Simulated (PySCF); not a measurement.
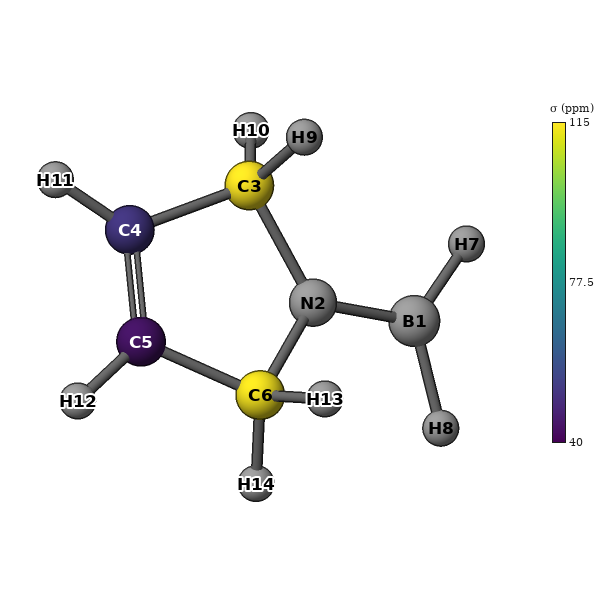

Atoms are coloured by their isotropic NMR shieldings (C only, the others grey). Geometry: a frame of a GFN2-xTB molecular-dynamics simulation, not a minimum. Properties computed with GIAO PBE0/pcSseg-1 NMR shielding, non-relativistic, gas phase (PySCF 2.14.0).

Give the isotropic NMR shieldings of the C atoms atom by atom.

| atom | σ (ppm) |
| --- | --- |
| C3 | 114.8 |
| C4 | 52.1 |
| C5 | 44.4 |
| C6 | 114.3 |

Run time: the PBE0/pcSseg-1 NMR shielding run behind this (14 atoms in its input) needed 38 s (wall time) on one thread (processor not recorded).
